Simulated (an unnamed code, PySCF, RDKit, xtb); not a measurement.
# Which structure has the formula SnSi2HCl?, part 2 of 2

Only the formula SnSi2HCl is given. Aim: find the structure of lowest free energy at 298.15 K, then its properties.

xtb, the unnamed code and PySCF; isolated molecules. The steps go on from the part before.

## 10. c260a at MP2/def2-TZVPP

Contents of input.yaml:

```yaml
crystal:
  periodic: [false, false, false]
  atoms:
    - symbol: Cl
      position_ang: [-1.621740, 2.677203, -3.035283]
    - symbol: Si
      position_ang: [-0.634105, 2.205991, -1.254998]
    - symbol: Si
      position_ang: [0.095572, 0.500637, -0.127924]
    - symbol: Sn
      position_ang: [0.511990, 2.852047, 0.976282]
    - symbol: H
      position_ang: [0.231491, -1.007751, -0.083102]
basis:
  gaussian: {orbitals: def2-TZVPP}
total_charge: 0
correlation: {method: mp2, frozen_orbitals: {H: 0, Sn: 4, Si: 5, Cl: 5}}
```

Run with:

```bash
$ dft run input.yaml --threads 1 --pin off --max-ram 2610MiB --events-out events.jsonl --progress --plain --runs-dir runs
```

What it wrote:

```text
Warning: RAYON_NUM_THREADS=1 ignored (pool sized by the plan → 1); use --threads N
Functional definition: HF
  name "HF"
  exchange = exact_x
  correlation = 0
1306 factors; integrals over basis functions are off by at most 8.5e-4 eV
mean field evaluation 1: about -34048.6979 eV, gradient 1.5e1 eV
mean field evaluation 2: about -34049.0280 eV, gradient 1.6e1 eV
mean field evaluation 4: about -34050.1993 eV, gradient 2.6e0 eV
mean field evaluation 8: about -34050.2500 eV, gradient 3.0e-1 eV
mean field -34050.25145586 eV, -1251.3236609134 hartree, gradient 3.9e-6 eV, S^2 0.000000; 0 other end points of the search recorded, 0 dependent functions left out
19 core orbitals not correlated: weight in the atoms' cores, before any rotation towards them, 1.000 or more for the frozen orbitals, at most 0.000 for the correlated occupied ones
reference -34050.25145586 eV, -1251.3236609134 hartree; 15, 15 occupied and 156, 156 virtual orbitals, 1306 factors
second order -19.63955920 eV of doubles, -0.00000000 eV of singles
Total energy: -34069.89101506 eV, -1252.0454014020 hartree
```

Run time: 3.3 s. Hardware: 1 thread of AMD EPYC 9R45 (Zen 5), shared host.

## 11. c721a at CCSD(T)/def2-SVP

Contents of input.yaml:

```yaml
crystal:
  periodic: [false, false, false]
  atoms:
    - {symbol: Cl, position_ang: [-1.882893, 0.381788, -1.178025]}
    - {symbol: Si, position_ang: [0.147090, 0.920734, -0.512205]}
    - {symbol: Si, position_ang: [1.236372, 2.711066, -1.221741]}
    - {symbol: Sn, position_ang: [-1.287033, 3.273427, -1.176097]}
    - {symbol: H, position_ang: [0.338271, -0.109177, 0.574894]}
basis:
  gaussian: {orbitals: def2-SVP}
total_charge: 0
correlation: {method: ccsd_t, frozen_orbitals: {H: 0, Sn: 4, Si: 5, Cl: 5}}
```

Run with:

```bash
$ dft run input.yaml --threads 1 --pin off --max-ram 2610MiB --events-out events.jsonl --progress --plain --runs-dir runs
```

What it wrote (excerpt; [...] marks lines left out):

```text
Warning: RAYON_NUM_THREADS=1 ignored (pool sized by the plan → 1); use --threads N
[... 2 set-up lines as earlier in the session ...]
[...]
885 factors; integrals over basis functions are off by at most 7.4e-4 eV
[...]
mean field -34039.93776653 eV, -1250.9446398215 hartree, gradient 9.5e-7 eV, S^2 0.000000; 0 other end points of the search recorded, 0 dependent functions left out; unrestricted orbitals would lower it
19 core orbitals not correlated: weight in the atoms' cores, before any rotation towards them, 1.000 or more for the frozen orbitals, at most 0.000 for the correlated occupied ones
reference -34039.93776653 eV, -1250.9446398215 hartree; 15, 15 occupied and 51, 51 virtual orbitals, 885 factors
second order -11.12887512 eV of doubles, -0.00000000 eV of singles
cycle   1  -11.66629193 eV  change   -5.4e-1 eV  update   1.2e-1
[...]
cycle  12  -12.16316770 eV  change    4.3e-6 eV  update   2.6e-5
perturbative correction -0.61826740 eV, -0.0227209078 hartree
Total energy: -34052.71920163 eV, -1251.4143488979 hartree
```

Wall time 2.7 s (1 thread of AMD EPYC 9R45 (Zen 5), shared host).

For c721a the log finds that unrestricted Hartree-Fock orbitals lie lower, a sign to watch the closed-shell reference there.

## 12. Free energies and the winner

Energies in kcal/mol from c260a; G adds the thermal terms to the CCSD(T)/def2-SVP + MP2/def2-TZVPP - MP2/def2-SVP energy.

| label | SMILES | spin | PBE-D3(BJ)/def2-SVP | HF/def2-SVP | MP2/def2-SVP | CCSD(T)/def2-SVP + MP2/def2-TZVPP - MP2/def2-SVP | G | share at equilibrium | T1 |
| --- | --- | --- | --- | --- | --- | --- | --- | --- | --- |
| c260a | [Cl][Si]1[SiH][Sn]1 ‡ | singlet | 0.0 | 0.0 | 0.0 | 0.0 | 0.0 | 99.0 % | 0.014 |
| c789a | [Cl][Si]12[H][Sn]1[Si]2 ‡ | singlet | 5.2 | 10.0 | 5.6 | 3.2 | 3.1 | 0.6 % | 0.014 |
| c721a | [Cl][SiH]1[Si][Sn]1 ‡ | singlet | 3.3 | 7.2 | 4.9 | 3.2 | 3.2 | 0.5 % | 0.017 |

‡ marks the bonded skeleton alone, with all bonds drawn single: no Lewis structure was assigned that passes a check against the bond lengths.

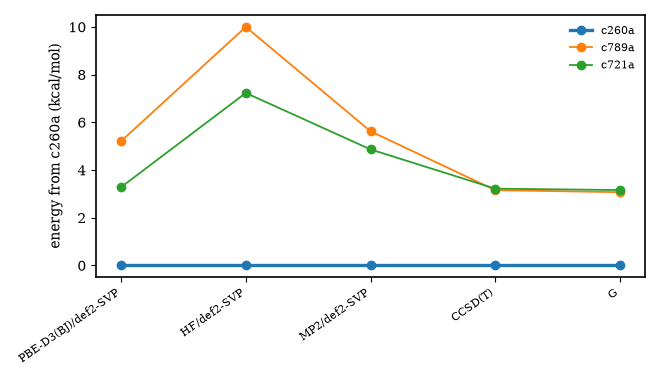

The finalists at each level, measured from c260a.

Lowest found: c260a, `[Cl][Si]1[SiH][Sn]1` ‡, a singlet of point group Cs. Bond lengths: Cl1–Si2 2.090 Å, Si2–Si3 2.170 Å, Si2–Sn4 2.590 Å, Si3–Sn4 2.631 Å, Si3–H5 1.515 Å. Angles: Cl1–Si2–Si3 141.1°, Cl1–Si2–Sn4 152.5°, Si3–Si2–Sn4 66.4°, Si2–Si3–Sn4 64.5°, Si2–Sn4–Si3 49.1°, Si2–Si3–H5 145.9°, Sn4–Si3–H5 149.7°.

```xyz
5

Cl   -1.6217    2.6772   -3.0353
Si   -0.6341    2.2060   -1.2550
Si    0.0956    0.5006   -0.1279
Sn    0.5120    2.8520    0.9763
H     0.2315   -1.0078   -0.0831
```

‡ marks the bonded skeleton alone, with all bonds drawn single: no Lewis structure was assigned that passes a check against the bond lengths.

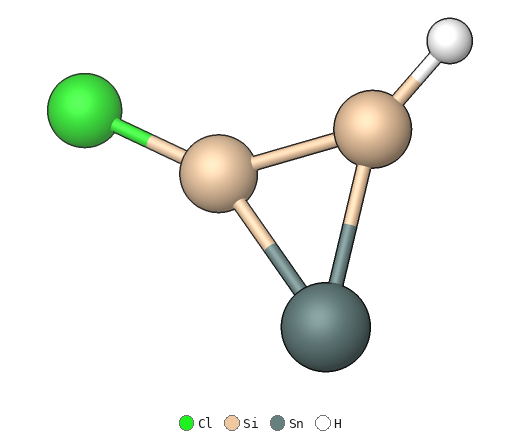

The lowest structure found, seen from a chosen angle (chlorine green, silicon light orange, tin teal, hydrogen white).

## 13. Density, orbitals and dipole (PBE0/def2-TZVPD)

Contents of input.yaml:

```yaml
crystal:
  periodic: [false, false, false]
  atoms:
    - {symbol: Cl, position_ang: [-1.621740, 2.677203, -3.035283]}
    - {symbol: Si, position_ang: [-0.634105, 2.205991, -1.254998]}
    - {symbol: Si, position_ang: [0.095572, 0.500637, -0.127924]}
    - {symbol: Sn, position_ang: [0.511990, 2.852047, 0.976282]}
    - {symbol: H, position_ang: [0.231491, -1.007751, -0.083102]}
basis:
  gaussian:
    orbitals: def2-TZVPD
hamiltonian:
  xc: pbe0
output:
  forces: true
  orbitals: {seedname: orbitals}
```

Run with:

```bash
$ dft run input.yaml --threads 1 --pin off --max-ram 2610MiB --events-out events.jsonl --progress --plain --runs-dir runs
```

What it wrote (excerpt; [...] marks lines left out):

```text
Warning: RAYON_NUM_THREADS=1 ignored (pool sized by the plan → 1); use --threads N
Functional definition: PBE0
  name "PBE0"
[...]
1439 factors; their error is unknown
[...]
mean field -34116.30383854 eV, -1253.7510412051 hartree, gradient 1.5e-5 eV, S^2 0.000000; 0 other end points of the search recorded, 0 dependent functions left out
[...]
reference -34116.30388003 eV, -1253.7510427297 hartree; 34, 34 occupied and 163, 163 virtual orbitals, 1439 factors
Total energy: -34116.30388003 eV, -1253.7510427297 hartree
Atom 0 at    -1.621740     2.677203    -3.035283 Å, force     0.238195    -0.123824     0.427963 eV/Å
Atom 1 at    -0.634105     2.205991    -1.254998 Å, force     0.042689    -0.125726     0.062311 eV/Å
Atom 2 at     0.095572     0.500637    -0.127924 Å, force    -0.052895     0.293100    -0.058205 eV/Å
Atom 3 at     0.511990     2.852047     0.976282 Å, force    -0.191014    -0.358635    -0.406669 eV/Å
Atom 4 at     0.231491    -1.007751    -0.083102 Å, force    -0.036975     0.315086    -0.025400 eV/Å
Dipole moment:     0.181889    -0.039550     0.334413 e Å
```

Run time: 5.4 s. Hardware: 1 thread of AMD EPYC 9R45 (Zen 5), shared host; peak memory 0.59 GiB.

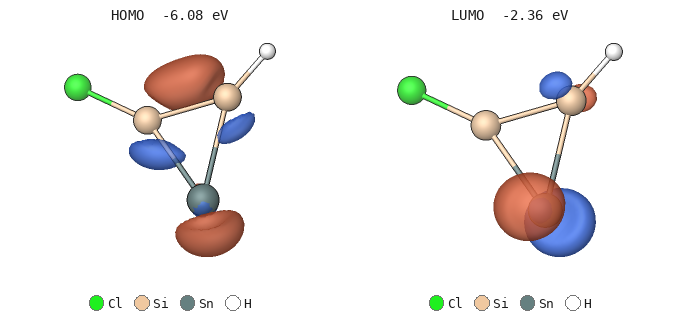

Frontier orbitals of this run, surfaces at ±0.2 Å^-3/2.

## 14. Frequencies after a tight-binding relaxation (GFN2-xTB)

Contents of start.xyz:

```xyz
5
c260a
Cl    -1.621740     2.677203    -3.035283
Si    -0.634105     2.205991    -1.254998
Si     0.095572     0.500637    -0.127924
Sn     0.511990     2.852047     0.976282
H      0.231491    -1.007751    -0.083102
```

Run with:

```bash
$ xtb start.xyz --gfn 2 --ohess tight
```

What it wrote (excerpt; [...] marks lines left out):

```text
* xtb version 6.7.1
[...]
          :  # basis functions                  41          :
[...]
          :  # electrons                        20          :
[...]
          :  Hamiltonian                  GFN2-xTB          :
[...]
          :  net charge                          0          :
          :  unpaired electrons                  0          :
[...]
   *** convergence criteria satisfied after 22 iterations ***
[...]
   *** GEOMETRY OPTIMIZATION CONVERGED AFTER 9 ITERATIONS ***
[...]
   *** convergence criteria satisfied after 3 iterations ***
[...]
         ::                     SUMMARY                     ::
         :::::::::::::::::::::::::::::::::::::::::::::::::::::
         :: total energy             -10.601826793729 Eh    ::
         :: gradient norm              0.000177025331 Eh/a0 ::
         :: HOMO-LUMO gap              1.848713050154 eV    ::
         ::.................................................::
         :: SCC energy               -10.634291226545 Eh    ::
         :: -> isotropic ES            0.012850627385 Eh    ::
         :: -> anisotropic ES         -0.006478590359 Eh    ::
         :: -> anisotropic XC         -0.009821787795 Eh    ::
         :: -> dispersion             -0.005798529242 Eh    ::
         :: repulsion energy           0.032464432816 Eh    ::
         :: add. restraining           0.000000000000 Eh    ::
         :: total charge              -0.000000000000 e     ::
         :::::::::::::::::::::::::::::::::::::::::::::::::::::
[...]
        10        2.0000           -0.2956959              -8.0463 (HOMO)
        11                         -0.2277570              -6.1976 (LUMO)
[...]
     #   Z          covCN         q      C6AA      α(0)
     1  17 Cl       0.802    -0.340   109.988    16.043
     2  14 Si       2.708     0.286   184.626    29.841
     3  14 Si       2.818     0.191   188.279    30.117
     4  50 Sn       1.891    -0.070   480.751    47.084
     5   1 H        0.915    -0.067     4.550     3.336
[...]
          | TOTAL ENERGY              -10.601826793777 Eh   |
          | TOTAL ENTHALPY            -10.584121644980 Eh   |
          | TOTAL FREE ENERGY         -10.624919418009 Eh   |
          | GRADIENT NORM               0.000177157179 Eh/α |
[...]
```

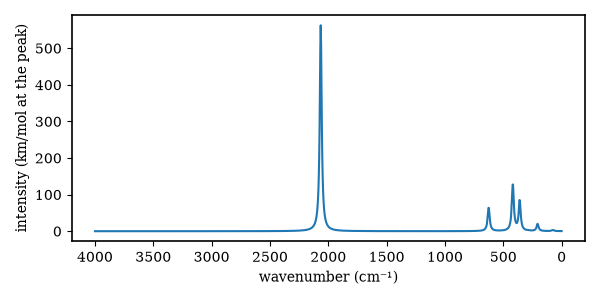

Harmonic infrared spectrum, unscaled, lines broadened by 10 cm⁻¹.

## 15. Electronic excitations (TD-CAM-B3LYP/def2-SVPD)

An in-house driver calls PySCF's response routines at TD-CAM-B3LYP/def2-SVPD; it has no typed input.

What it wrote:

```text
coarse grid: 29640 points
cycle   1  E = -1250.7725944398  dE = -1.963e+01  |g| = 2.875e+00  |ddm| = 9.721e+00
cycle   2  E = -1189.9362037496  dE =  6.084e+01  |g| = 7.839e+00  |ddm| = 4.389e+01
cycle   3  E = -1253.1579146375  dE = -6.322e+01  |g| = 1.331e+00  |ddm| = 4.387e+01
cycle   4  E = -1253.4853643904  dE = -3.274e-01  |g| = 8.261e-01  |ddm| = 1.797e+00
cycle   5  E = -1253.7229135410  dE = -2.375e-01  |g| = 3.554e-01  |ddm| = 1.280e+00
cycle   6  E = -1253.7626754165  dE = -3.976e-02  |g| = 6.614e-02  |ddm| = 6.917e-01
cycle   7  E = -1253.7640571763  dE = -1.382e-03  |g| = 2.901e-02  |ddm| = 1.489e-01
cycle   8  E = -1253.7643866176  dE = -3.294e-04  |g| = 1.331e-02  |ddm| = 7.221e-02
cycle   9  E = -1253.7644748540  dE = -8.824e-05  |g| = 3.987e-03  |ddm| = 2.825e-02
cycle  10  E = -1253.7644911659  dE = -1.631e-05  |g| = 2.074e-03  |ddm| = 1.597e-02
cycle  11  E = -1253.7644950012  dE = -3.835e-06  |g| = 3.833e-04  |ddm| = 9.571e-03
final grid: 55016 points
cycle  12  E = -1253.7644929779  dE = -1.343e-07  |g| = 2.422e-04  |ddm| = 1.847e-03
cycle  13  E = -1253.7644930019  dE = -2.399e-08  |g| = 2.541e-04  |ddm| = 9.220e-04
cycle  14  E = -1253.7644930319  dE = -3.005e-08  |g| = 4.893e-05  |ddm| = 5.524e-04
cycle  15  E = -1253.7644930364  dE = -4.458e-09  |g| = 3.121e-05  |ddm| = 2.150e-04
cycle  16  E = -1253.7644930381  dE = -1.748e-09  |g| = 5.452e-06  |ddm| = 2.283e-04
cycle  17  E = -1253.7644930381  dE = -1.455e-11  |g| = 2.106e-06  |ddm| = 1.649e-05
converged SCF energy = -1253.7644930381

Static polarisability (au): isotropic 134.165, principal 88.843 141.858 171.794

Singlet excitations
state   eV       nm        f      main configurations
  1   2.5428    487.6   0.00550   H->L 0.98
  2   3.0251    409.9   0.00257   H->L+1 0.89, H-1->L 0.10
  3   3.1568    392.8   0.00001   H->L+2 0.87
  4   3.2671    379.5   0.00785   H-1->L+1 0.89
  5   3.3444    370.7   0.02484   H-1->L 0.73, H->L+1 0.08
  6   3.6374    340.9   0.00008   H-2->L 0.91
  7   3.8094    325.5   0.01126   H-1->L+2 0.67, H-2->L+1 0.14, H->L+3 0.13
  8   4.0847    303.5   0.03809   H->L+3 0.76, H-1->L+2 0.10

Triplet excitations (Tamm-Dancoff, eV): 2.0215 2.2717 2.5187
```

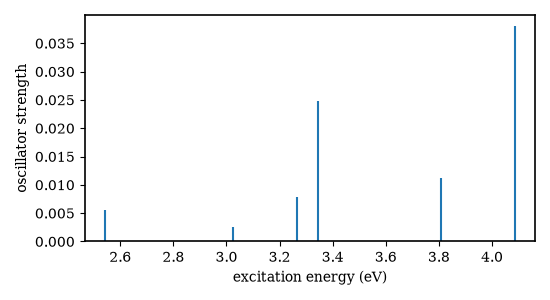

Vertical excitations as sticks.

The roots found:

| excited state | energy (eV) | strength |
| --- | --- | --- |
| 1 | 2.543 | 0.0055 |
| 2 | 3.025 | 0.0026 |
| 3 | 3.157 | 0.0000 |
| 4 | 3.267 | 0.0078 |
| 5 | 3.344 | 0.0248 |
| 6 | 3.637 | 0.0001 |
| 7 | 3.809 | 0.0113 |
| 8 | 4.085 | 0.0381 |

## 16. The cation at the same geometry (PBE0/def2-TZVPD)

input.yaml: that of step 13 with these lines changed.

```diff
@@ -9,8 +9,5 @@
 basis:
-  gaussian:
-    orbitals: def2-TZVPD
-hamiltonian:
-  xc: pbe0
-output:
-  forces: true
-  orbitals: {seedname: orbitals}
+  gaussian: {orbitals: def2-TZVPD}
+total_charge: 1
+magnetization: {spin_polarized: true, initial_magnetization: 1}
+hamiltonian: {xc: pbe0}
```

Run with:

```bash
$ dft run input.yaml --threads 1 --pin off --max-ram 2610MiB --events-out events.jsonl --progress --plain --runs-dir runs
```

What it wrote:

```text
Warning: RAYON_NUM_THREADS=1 ignored (pool sized by the plan → 1); use --threads N
[... 2 set-up lines as earlier in the session ...]
  parameter a = 0.25
  parameter kappa = 0.804
  parameter beta = 0.06672455060314922
  exchange = (1 - a)*pbe_x(kappa = kappa, mu = beta*pi^2/3) + a*exact_x
  correlation = pbe_c(beta = beta)
1439 factors; their error is unknown
mean field evaluation 1: about -34101.8981 eV, gradient 3.1e1 eV
mean field evaluation 2: about -34066.2207 eV, gradient 7.4e1 eV
mean field evaluation 4: about -34107.9229 eV, gradient 8.1e0 eV
mean field evaluation 8: about -34108.4038 eV, gradient 1.4e-1 eV
mean field evaluation 16: about -34108.5210 eV, gradient 2.6e-3 eV
mean field evaluation 32: about -34108.5210 eV, gradient 3.6e-6 eV
mean field -34108.52103678 eV, -1253.4650285157 hartree, gradient 3.6e-6 eV, S^2 0.758005; 6 other end points of the search recorded, 0 dependent functions left out
reference -34108.52108087 eV, -1253.4650301359 hartree; 34, 33 occupied and 163, 164 virtual orbitals, 1439 factors
Total energy: -34108.52108087 eV, -1253.4650301359 hartree
```

It took 17 s on 1 thread of AMD EPYC 9R45 (Zen 5), shared host; peak memory 0.77 GiB.

Difference from the parent: 7.78 eV.

## 17. The anion at the same geometry (PBE0/def2-TZVPD)

Contents of input.yaml:

```yaml
basis:
  gaussian:
    orbitals: def2-TZVPD
crystal:
  periodic: [false, false, false]
  atoms:
    - symbol: Cl
      position_ang: [-1.621740, 2.677203, -3.035283]
    - symbol: Si
      position_ang: [-0.634105, 2.205991, -1.254998]
    - symbol: Si
      position_ang: [0.095572, 0.500637, -0.127924]
    - symbol: Sn
      position_ang: [0.511990, 2.852047, 0.976282]
    - symbol: H
      position_ang: [0.231491, -1.007751, -0.083102]
total_charge: -1
magnetization:
  spin_polarized: true
  initial_magnetization: 1
hamiltonian:
  xc: {name: PBE0}
scf:
  lower_state_search: "off"
```

Run with:

```bash
$ dft run input.yaml --threads 1 --pin off --max-ram 2610MiB --events-out events.jsonl --progress --plain --runs-dir runs
```

What it wrote (excerpt; [...] marks lines left out):

```text
Warning: RAYON_NUM_THREADS=1 ignored (pool sized by the plan → 1); use --threads N
[... 2 set-up lines as earlier in the session ...]
[...]
1439 factors; their error is unknown
[...]
mean field -34117.20723442 eV, -1253.7842403912 hartree, gradient 1.9e-6 eV, S^2 0.785579; 0 other end points of the search recorded, 0 dependent functions left out
reference -34117.20727329 eV, -1253.7842418197 hartree; 35, 34 occupied and 162, 163 virtual orbitals, 1439 factors
Total energy: -34117.20727329 eV, -1253.7842418197 hartree
Checks for a lower state left out: stability, starts, cluster_reference, orbital_swaps, neighbouring_geometries, increment
```

Run time: 6 s. Hardware: 1 thread of AMD EPYC 9R45 (Zen 5), shared host; peak memory 0.62 GiB.

Parent less the species with the added electron: 0.90 eV.

## 18. The triplet at the same geometry (PBE0/def2-TZVPD)

Contents of input.yaml:

```yaml
crystal:
  periodic: [false, false, false]
  atoms:
    - {symbol: Cl, position_ang: [-1.621740, 2.677203, -3.035283]}
    - {symbol: Si, position_ang: [-0.634105, 2.205991, -1.254998]}
    - {symbol: Si, position_ang: [0.095572, 0.500637, -0.127924]}
    - {symbol: Sn, position_ang: [0.511990, 2.852047, 0.976282]}
    - {symbol: H, position_ang: [0.231491, -1.007751, -0.083102]}
basis:
  gaussian:
    orbitals: def2-TZVPD
magnetization:
  spin_polarized: true
  initial_magnetization: 2
hamiltonian:
  xc: pbe0
```

Run with:

```bash
$ dft run input.yaml --threads 1 --pin off --max-ram 2610MiB --events-out events.jsonl --progress --plain --runs-dir runs
```

What it wrote (excerpt; [...] marks lines left out):

```text
Warning: RAYON_NUM_THREADS=1 ignored (pool sized by the plan → 1); use --threads N
[... 7 set-up lines as earlier in the session ...]
1439 factors; their error is unknown
mean field evaluation 1: about -34111.3228 eV, gradient 1.9e1 eV
mean field evaluation 2: about -34100.6008 eV, gradient 4.3e1 eV
mean field evaluation 4: about -34113.6435 eV, gradient 3.9e0 eV
mean field evaluation 8: about -34113.7723 eV, gradient 2.1e-1 eV
mean field evaluation 16: about -34114.2397 eV, gradient 2.0e-1 eV
mean field evaluation 32: about -34114.3436 eV, gradient 1.2e0 eV
mean field -34114.36073233 eV, -1253.6796333690 hartree, gradient 1.0e-5 eV, S^2 2.036038; 7 other end points of the search recorded, 0 dependent functions left out
reference -34114.36077580 eV, -1253.6796349662 hartree; 35, 33 occupied and 162, 164 virtual orbitals, 1439 factors
Total energy: -34114.36077580 eV, -1253.6796349662 hartree
```

Run time: 23 s. Hardware: 1 thread of AMD EPYC 9R45 (Zen 5), shared host; peak memory 0.77 GiB.

It lies 1.94 eV above the singlet.

## 19. Stability of the closed-shell solution (PBE0/def2-SVP)

Contents of input.py:

```python
from pyscf import gto, dft

molecule = gto.Mole()
molecule.atom = [
    ('Cl', (-1.621740, 2.677203, -3.035283)),
    ('Si', (-0.634105, 2.205991, -1.254998)),
    ('Si', (0.095572, 0.500637, -0.127924)),
    ('Sn', (0.511990, 2.852047, 0.976282)),
    ('H', (0.231491, -1.007751, -0.083102)),
]
molecule.max_memory = 1860
molecule.charge = 0
molecule.basis = 'def2-svp'
molecule.ecp = {'Sn': 'def2-svp'}
molecule.verbose = 3
molecule.build()

myscf = dft.RKS(molecule)
myscf.xc = 'pbe0'
myscf = myscf.density_fit(auxbasis='def2-universal-jkfit')
myscf.grids.level = 3
myscf.max_cycle = 100
myscf.kernel()
if not myscf.converged:
    myscf = myscf.newton().run(myscf.mo_coeff, myscf.mo_occ)

etot = myscf.e_tot
print('E = %.10f Eh' % etot)
mo_i, mo_e, stable_i, stable_e = myscf.stability(internal=True, external=True, return_status=True)
print('stable: internal', stable_i, 'external', stable_e)
```

Run with:

```bash
$ OMP_NUM_THREADS=1 python input.py
```

What it wrote:

```text
converged SCF energy = -1253.38391768887
E = -1253.3839176889 Eh
<class 'pyscf.df.df_jk.DFRKS'> wavefunction is stable in the internal stability analysis
<class 'pyscf.df.df_jk.DFRKS'> wavefunction is stable in the real -> complex stability analysis
<class 'pyscf.df.df_jk.DFRKS'> wavefunction is stable in the RHF/RKS -> UHF/UKS stability analysis
stable: internal True external True
```

## 20. Results

This closing draws on all 2 parts.

| quantity | value |
| --- | --- |
| lowest structure found | [Cl][Si]1[SiH][Sn]1 ‡, singlet, Cs |
| next finalist | [Cl][Si]12[H][Sn]1[Si]2 ‡, singlet, 3.1 kcal/mol higher in G |
| share at equilibrium, among the finalists | 99.0 % |
| funnel | 31 starts, 25 minima at GFN2-xTB, 19 screening runs, 3 relaxed, 3 ranked |
| harmonic wavenumbers, lowest and highest (PBE-D3(BJ)/def2-SVP) | 98 and 2089 cm⁻¹ |
| rotational constants, same geometry | 0.1214, 0.0273, 0.02229 cm⁻¹ |
| dipole moment (PBE0/def2-TZVPD) | 1.84 D |
| HOMO energy (PBE0/def2-TZVPD) | -6.08 eV |
| LUMO energy (PBE0/def2-TZVPD) | -2.36 eV |
| HOMO–LUMO gap (PBE0/def2-TZVPD) | 3.72 eV |
| lowest excitation (TD-CAM-B3LYP/def2-SVPD) | 2.54 eV (f = 0.005) |
| strongest of the states computed, same level | 4.08 eV (f = 0.038) |
| lowest triplet excitation, same level, Tamm-Dancoff | 2.02 eV |
| vertical ionisation energy | 7.78 eV |
| vertical electron affinity | 0.90 eV |
| vertical triplet less singlet | +1.94 eV |

**Reading.** `[Cl][Si]1[SiH][Sn]1` ‡ comes out lowest. Among the finalists first place is clear (3.1 kcal/mol); structures outside the list aren't covered. PBE-D3(BJ)/def2-SVP, HF/def2-SVP and MP2/def2-SVP already put its bonding pattern lowest among the structures in one piece. Spin-orbit coupling, which matters for elements this heavy, is left out. One minimum inside the window was never screened. Lowest found is not proven lowest: the search is finite, and each finalist counts with one conformer.

‡ marks the bonded skeleton alone, with all bonds drawn single: no Lewis structure was assigned that passes a check against the bond lengths.
